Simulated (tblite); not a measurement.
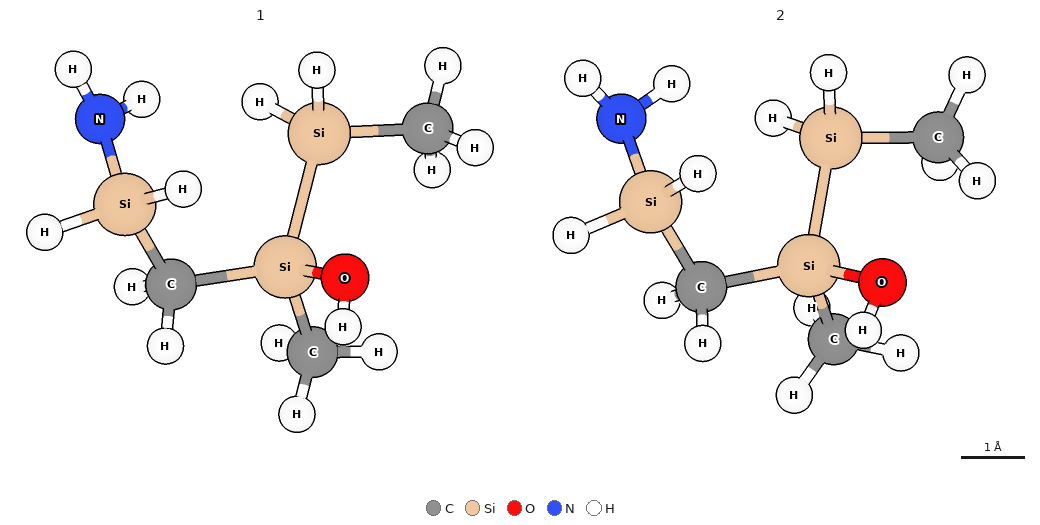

Two geometries of C3H15NOSi3, drawn at one scale. One is the start of a relaxation, the other its converged end. A ball-and-stick model, seen at a tilt.

All numbers below come from tblite, GFN2-xTB geometry optimisation, gas phase. 

> Which one is relaxed?

Structure 1 is the relaxed one. Over 100 geometry steps the energy falls by 76.7 kJ/mol. The largest moves after the best rigid fit, 0.60 Å, are those of H atoms. By element the largest moves are H 0.60 Å, O 0.29 Å, N 0.23 Å, C 0.21 Å, Si 0.15 Å. Near-neighbour distances that change, for instance: Si–Si 2.225 → 2.310 Å, C–Si 1.827 → 1.910 Å, N–Si 1.790 → 1.723 Å, O–Si 1.704 → 1.642 Å. Bond angles that change, for instance: Si–O–H 107.4° → 121.8°, Si–N–H 107.8° → 118.3°, Si–Si–C 105.7° → 113.7°. Among other motions, groups turn about C–Si by about 25°, C–Si by about 25°. The run took 1.2 s on 1 thread of Arm Neoverse V1, with other jobs on the host.
